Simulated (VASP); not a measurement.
# Electron bands of 1T-CdI₂ monolayer

1T-CdI₂ monolayer; a = 4.227 Å in the plane. The bands below were computed with PBE and spin–orbit coupling in VASP (a plane-wave cutoff of 360 eV and 9 × 9 × 1 k-points). Dots are the computed points. Zero is the top of the valence band.

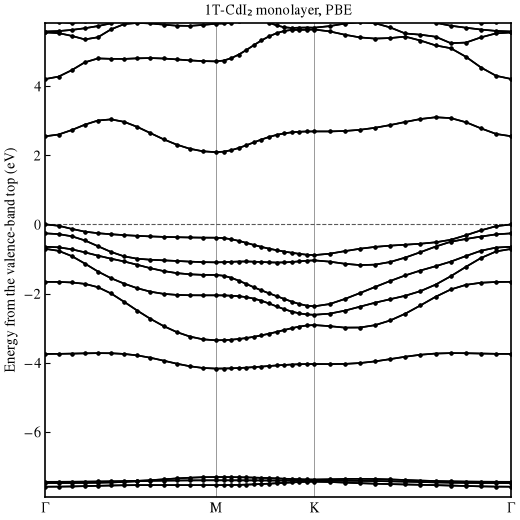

**Where on the path is the highest filled state?** At Γ.

**Where is the bottom of the conduction band?** At M.

**Is the gap on this path direct, and how large is it?** Indirect, 2.09 eV; the smallest vertical gap is 2.47 eV.

Gaps from PBE tend to fall short of measured ones, often by a third or more.

Measured cost: 1.9 min on 4 MPI ranks of AMD EPYC 7R43 (Zen 3), shared host (VASP, SCF and bands, PBE+D3(BJ), spin-orbit, CdI2, 3 atoms, k-mesh 9×9×1, cutoff 360 eV).
